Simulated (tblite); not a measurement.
# Single-point calculation, with input and output: In₂SbAs

- system: In₂SbAs (R3m, 4 atoms in the cell)
- method: with the settings of its input (tblite 0.8.0)

The structure was built on a prototype by a generator; it need not be a known phase. The run did not end well. The geometry comes from this level: r2SCAN.

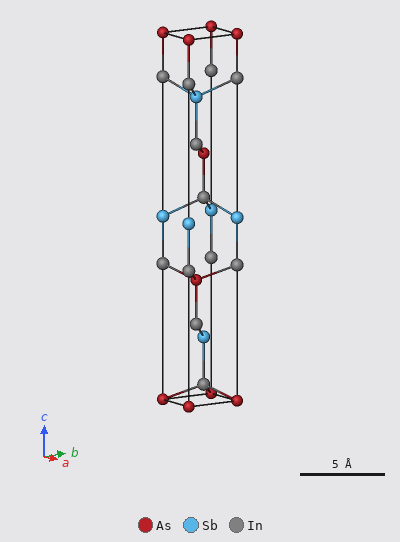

*The structure as given in the input (ball-and-stick view of the cell 3 times as large as that of the calculation, set on its symmetry axes, seen slightly off an axis). An atom can appear more than once, as a periodic image.*

Near neighbours in the periodic cell (some may lie outside the picture): As has 4 In at 2.65 to 2.71 Å; Sb has 4 In at 2.79 to 2.84 Å; In has 3 As at 2.71 Å and 1 Sb at 2.84 Å; In has 1 As at 2.65 Å and 3 Sb at 2.79 Å.

## Input file
```python
import json
from ase import Atoms
from ase.build import make_supercell
from ase.units import Bohr, GPa, Hartree
from tblite.interface import Calculator

atoms = Atoms(['As', 'Sb', 'In', 'In'],
              cell=[[2.24123658, 1.29397854, 7.31967663], [-2.24123658, 1.29397854, 7.31967663], [0.0, -2.58795709, 7.31967663]],
              scaled_positions=[[-0.000361207, -0.000361207, -0.000361207], [0.500530847, 0.500530847, 0.500530847], [0.62971525, 0.62971525, 0.62971525], [0.12011511, 0.12011511, 0.12011511]],
              pbc=True)
cluster = make_supercell(atoms, [[0, 1, -1], [1, -1, 0], [-1, -1, -1]])
calc = Calculator('GFN2-xTB', cluster.numbers, cluster.positions / Bohr, lattice=cluster.cell[:] / Bohr, periodic=cluster.pbc)
calc.set('temperature', 0.02 / Hartree)
calc.set('max-iter', 150)
res = calc.singlepoint()
levels = res.get('orbital-energies') * Hartree
nv = round(res.get('orbital-occupations').sum() / 2)
cells = len(cluster) // len(atoms)
out = {'energy_per_cell': res.get('energy') * Hartree / cells, 'homo': levels[nv - 1], 'lumo': levels[nv],
       'stress': (-res.get('virial') * Hartree / cluster.get_volume() / GPa).tolist(), 'charges': res.get('charges')[:len(atoms)].tolist(), 'electrons': 2 * nv / cells}
json.dump(out, open('results.json', 'w'))
for key, value in out.items():
    print(key, value)
```

Command:
```bash
python run.py
```

## Output
```
------------------------------------------------------------
  cycle        total energy    energy error   density error
------------------------------------------------------------
      1     -18.28327600866  -1.8341321E+01   7.3734861E-01
      2     -12.58013833411   5.7031377E+00   1.6476836E+00
      3     -20.03217083656  -7.4520325E+00   4.9412341E-01
      4     -19.69359772156   3.3857311E-01   4.3340888E-01
      5      39.48286617414   5.9176464E+01   1.1625917E+00
      6     -18.76711501087  -5.8249981E+01   4.3133142E-01
      7     -2.918225259590   1.5848890E+01   8.8168100E-01
      8     -11.53307952233  -8.6148543E+00   5.8132604E-01
      9     -10.43240188945   1.1006776E+00   5.6437228E-01
     10     -14.21500089449  -3.7825990E+00   3.9172306E-01
     11     -11.44376511268   2.7712358E+00   5.5496135E-01
     12     -13.08699791849  -1.6432328E+00   8.8655795E-01
     13     -11.69772202080   1.3892759E+00   8.0000184E-01
     14     -14.91213603290  -3.2144140E+00   5.8569874E-01
     15     -10.58705366517   4.3250824E+00   7.3693341E-01
     16     -17.47590925421  -6.8888556E+00   3.6676725E-01
     17     -12.65037269290   4.8255366E+00   5.0506340E-01
     18     -12.50018045851   1.5019223E-01   5.8400036E-01
     19     -8.724356352270   3.7758241E+00   7.7247380E-01
     20     -9.085303452531  -3.6094710E-01   7.5548254E-01
     21     -10.69592485695  -1.6106214E+00   6.6456992E-01
     22     -10.65107361722   4.4851240E-02   7.1106303E-01
     23     -10.81714675976  -1.6607314E-01   7.0485659E-01
     24     -13.67002484152  -2.8528781E+00   4.8632031E-01
     25     -18.38414572697  -4.7141209E+00   3.7682538E-01
     26     -19.00890366320  -6.2475794E-01   3.4359619E-01
     27     -19.16222252840  -1.5331887E-01   3.2453037E-01
     28     -19.36337808384  -2.0115556E-01   2.9874700E-01
     29     -19.28709443269   7.6283651E-02   3.0080707E-01
     30     -19.24705061992   4.0043813E-02   3.0526710E-01
     31     -18.97539669001   2.7165393E-01   4.0150162E-01
     32     -17.76676353186   1.2086332E+00   5.7586883E-01
     33     -18.29420603646  -5.2744250E-01   5.1723811E-01
     34     -18.54957587501  -2.5536984E-01   4.8531244E-01
     35     -18.36981298438   1.7976289E-01   4.5669133E-01
     36     -19.20085149311  -8.3103851E-01   3.6000679E-01
     37     -18.97107065912   2.2978083E-01   3.7681465E-01
     38     -19.32373008506  -3.5265943E-01   3.4362791E-01
     39     -19.50161241766  -1.7788233E-01   3.6260800E-01
     40     -18.87390424920   6.2770817E-01   3.7618508E-01
     41     -18.22607206193   6.4783219E-01   3.7062289E-01
     42     -18.61016481064  -3.8409275E-01   3.6837159E-01
     43     -18.64565178805  -3.5486977E-02   3.6950379E-01
     44     -18.64283691672   2.8148713E-03   3.6951395E-01
     45     -19.12654998478  -4.8371307E-01   3.6068010E-01
     46     -18.94904096141   1.7750902E-01   3.6572820E-01
     47     -18.90477080099   4.4270160E-02   3.6931606E-01
     48     -18.76741559618   1.3735520E-01   3.3678596E-01
     49     -18.69808755190   6.9328044E-02   3.5791209E-01
     50     -18.95175206792  -2.5366452E-01   3.4619234E-01
     51     -19.18040761104  -2.2865554E-01   3.4168003E-01
     52     -19.26012806986  -7.9720459E-02   3.3339742E-01
     53     -19.40755581237  -1.4742774E-01   3.2600444E-01
     54     -18.82592926936   5.8162654E-01   3.6890746E-01
     55     -19.18647221806  -3.6054295E-01   3.6052958E-01
     56     -19.17815185578   8.3203623E-03   3.6668137E-01
     57     -19.10583734317   7.2314513E-02   3.6653830E-01
     58     -19.08846824091   1.7369102E-02   3.7844316E-01
     59     -19.06193157813   2.6536663E-02   3.7643551E-01
     60     -19.06381198346  -1.8804053E-03   3.7613859E-01
     61     -19.01711855380   4.6693430E-02   3.8830878E-01
     62     -19.01844197727  -1.3234235E-03   3.8825987E-01
     63     -18.97926060877   3.9181369E-02   3.9908037E-01
     64     -18.95933681600   1.9923793E-02   4.0128914E-01
     65     -19.58720043417  -6.2786362E-01   3.8389139E-01
     66     -19.46939170739   1.1780873E-01   3.9817699E-01
     67     -19.42697514368   4.2416564E-02   3.8684864E-01
     68     -19.40888526939   1.8089874E-02   3.8926515E-01
     69     -19.41796971178  -9.0844424E-03   3.7942589E-01
     70     -19.36979200493   4.8177707E-02   3.7188670E-01
     71     -19.95640936907  -5.8661736E-01   3.2564575E-01
     72     -19.87323826321   8.3171106E-02   3.2502480E-01
     73     -19.71618587681   1.5705239E-01   3.3257405E-01
     74     -19.69498694066   2.1198936E-02   3.3478601E-01
     75     -19.67246884258   2.2518098E-02   3.3596374E-01
     76     -19.40015412352   2.7231472E-01   3.7669401E-01
     77     -19.14831616562   2.5183796E-01   3.7158539E-01
     78     -18.89147828508   2.5683788E-01   3.9802887E-01
     79     -18.87056297751   2.0915308E-02   4.1277808E-01
     80     -18.83512530031   3.5437677E-02   4.0194593E-01
     81     -18.84219008063  -7.0647803E-03   4.0890347E-01
     82     -18.79221093455   4.9979146E-02   4.0949167E-01
     83     -18.79260380895  -3.9287440E-04   4.0973972E-01
     84     -18.79407466403  -1.4708551E-03   4.1055019E-01
     85     -18.78996841109   4.1062529E-03   4.0582951E-01
     86     -13.29738925674   5.4925792E+00   5.5216158E-01
     87     -15.33149630985  -2.0341071E+00   4.9114799E-01
     88     -15.02759144784   3.0390486E-01   4.9750202E-01
     89     -14.60215888862   4.2543256E-01   5.0704853E-01
     90     -13.69202373932   9.1013515E-01   5.2203951E-01
     91     -14.44649190346  -7.5446816E-01   5.0686234E-01
     92     -14.39659535171   4.9896552E-02   5.0822048E-01
     93     -14.11832885166   2.7826650E-01   5.1481418E-01
     94     -15.50306416635  -1.3847353E+00   5.0405244E-01
     95     -18.02034582511  -2.5172817E+00   4.7002205E-01
     96     -17.59122251348   4.2912331E-01   4.7496494E-01
     97     -18.03075616505  -4.3953365E-01   4.7742990E-01
     98     -18.17508231320  -1.4432615E-01   4.7862727E-01
     99     -18.15403258365   2.1049730E-02   4.7922711E-01
    100     -17.91938293921   2.3464964E-01   4.8921881E-01
    101     -15.56194900728   2.3574339E+00   5.0626092E-01
    102     -16.17331925180  -6.1137024E-01   4.7603647E-01
    103     -13.94940432208   2.2239149E+00   5.2313326E-01
    104     -13.35838775282   5.9101657E-01   5.3526162E-01
    105     -13.66406402921  -3.0567628E-01   5.0083142E-01
    106     -13.69331901631  -2.9254987E-02   4.9848726E-01
    107     -13.55229353467   1.4102548E-01   5.0569231E-01
    108     -13.39752401437   1.5476952E-01   5.0805666E-01
    109     -13.36756758588   2.9956428E-02   5.0406918E-01
    110     -13.47981973377  -1.1225215E-01   4.9627315E-01
    111     -13.84534309167  -3.6552336E-01   4.6913994E-01
    112     -14.22946818004  -3.8412509E-01   4.5090282E-01
    113     -14.30449516423  -7.5026984E-02   4.4629128E-01
    114     -14.27033697934   3.4158185E-02   4.4970121E-01
    115     -14.43939537789  -1.6905840E-01   4.4072521E-01
    116     -14.43223619613   7.1591818E-03   4.4087659E-01
    117     -15.36549338984  -9.3325719E-01   3.8783940E-01
    118     -15.42741505558  -6.1921666E-02   3.8276483E-01
    119     -15.41415461848   1.3260437E-02   3.8513664E-01
    120     -15.79844265731  -3.8428804E-01   3.7407219E-01
    121     -15.94159778255  -1.4315513E-01   3.6950576E-01
    122     -14.88243800786   1.0591598E+00   4.2120071E-01
    123     -14.69624884258   1.8618917E-01   4.2850678E-01
    124     -15.12835552343  -4.3210668E-01   4.1271072E-01
    125     -15.97566077372  -8.4730525E-01   4.0109022E-01
    126     -14.93484649761   1.0408143E+00   4.3846904E-01
    127     -14.12662207596   8.0822442E-01   4.6261576E-01
    128     -14.65708387344  -5.3046180E-01   4.4483576E-01
    129     -14.77464828167  -1.1756441E-01   4.4398260E-01
    130     -13.64511258285   1.1295357E+00   4.9212695E-01
    131     -13.27098590876   3.7412667E-01   5.0391568E-01
    132     -12.87259482823   3.9839108E-01   5.1283451E-01
    133     -12.79018619894   8.2408629E-02   5.1575014E-01
    134     -12.91215367365  -1.2196747E-01   5.0982022E-01
    135     -12.93779899971  -2.5645326E-02   5.0840199E-01
    136     -12.96111409147  -2.3315092E-02   5.0523594E-01
    137     -12.95286465034   8.2494411E-03   4.9978939E-01
    138     -12.77631444180   1.7655021E-01   5.0653196E-01
    139     -12.52436226384   2.5195218E-01   5.1495230E-01
    140     -12.50573983112   1.8622433E-02   5.1580437E-01
    141     -12.50250291663   3.2369145E-03   5.1606564E-01
    142     -12.32403553678   1.7846738E-01   5.2491064E-01
    143     -12.26105399489   6.2981542E-02   5.2800047E-01
    144     -12.22326156129   3.7792434E-02   5.2866419E-01
    145     -12.19591227865   2.7349283E-02   5.2833693E-01
    146     -12.20016954376  -4.2572651E-03   5.2826878E-01
    147     -12.18485406300   1.5315481E-02   5.2854924E-01
    148     -12.28260569746  -9.7751634E-02   5.2833859E-01
    149     -12.34631809762  -6.3712400E-02   5.2419537E-01
    150     -12.37091264789  -2.4594550E-02   5.2454633E-01
------------------------------------------------------------

 total:                                   1.132 sec
tblite.exceptions.TBLiteRuntimeError: SCF not converged in 150 cycles
```

## What the run reported

| quantity | value |
| --- | --- |
| outcome | not converged |
| space group (tolerance 0.01 Å) | R3m (160) |
| hardware | 1 thread of Arm Neoverse V1, 24 GiB of memory available, shared host |
| wall time | 1.8 s |
| peak memory | 0.091 GiB |

Some settings of this run were drawn to be unusual or wrong. The run did not converge. Its last values are not results.
